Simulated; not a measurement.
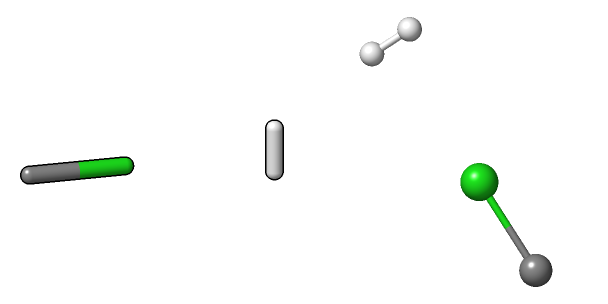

Two views of one molecule. Colours: carbon grey, chlorine green, hydrogen white.

Charge −1, singlet. Computed geometry: PBE-D4/def2-SVPD optimisation. No frequency run is at hand to confirm it as a minimum.

What does the picture show?

Formula CH₂Cl⁻. Judged by distances it falls into 2 fragments: CCl, H2. All atoms lie on one plane.

Timing: the calculation behind this (4 atoms in its input) took 86 s of wall time on 2 threads of Intel Xeon at 2.5 GHz. The host was shared, so the time is rough. The program was a development build.
